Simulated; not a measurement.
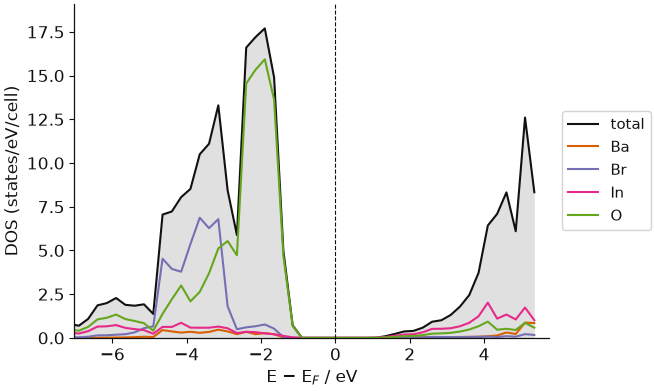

Density of states. Energies are counted from the Fermi level. The partial curves are projected on Löwdin-orthogonalised atomic shells; they sum to less than the total at higher energies, where shells without a projector contribute.

The material is Ba3In2Br2O5, space group I4/mmm (No. 139), 12 atoms in the cell, a structure borrowed from another compound.

Computed with an electronic-structure code: DFT with r2SCAN, PAW plane waves, no spin polarisation, 6×6×2 k mesh, 500 eV cutoff.

Question: Metal or insulator, going by the density of states?

Answer: There is a gap; over the k points computed it is 2.04 eV.

Question: Where is the tallest peak in the window, and which states make it?

Answer: The tallest peak in the window is at −1.9 eV; by projected weight it is O almost alone.

The structure was built from a prototype or by substitution, so it need not be a known phase. The atoms aren't at rest in this cell (largest force 0.9 eV/Å), so the relaxed material can differ.

The run behind this (12 atoms in its input) needed 4.1 min (wall time) on one thread (processor not recorded). The program was a development build.
